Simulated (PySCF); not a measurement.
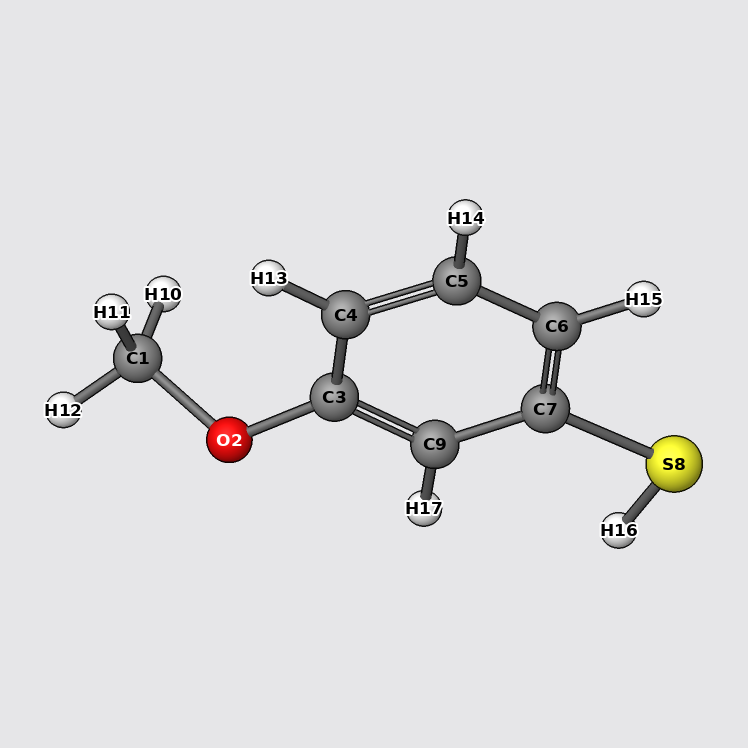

The questions are on isotropic NMR shieldings of the H atoms. Geometry: an image of a reaction path computed with GFN2-xTB, not a minimum. Properties computed with GIAO PBE0/pcSseg-1 NMR shielding, non-relativistic, gas phase (PySCF 2.14.0).

List the isotropic NMR shieldings of the H atoms.

| atom | σ (ppm) |
| --- | --- |
| H10 | 28.21 |
| H11 | 27.54 |
| H12 | 27.62 |
| H13 | 24.87 |
| H14 | 24.30 |
| H15 | 24.80 |
| H16 | 28.11 |
| H17 | 24.77 |

Timing: the PBE0/pcSseg-1 NMR shielding run behind this (17 atoms in its input) needed 29 s on one thread of Intel Xeon Platinum 8581C, with a peak memory of 0.89 GiB. The host was shared with other jobs, which can slow a run.
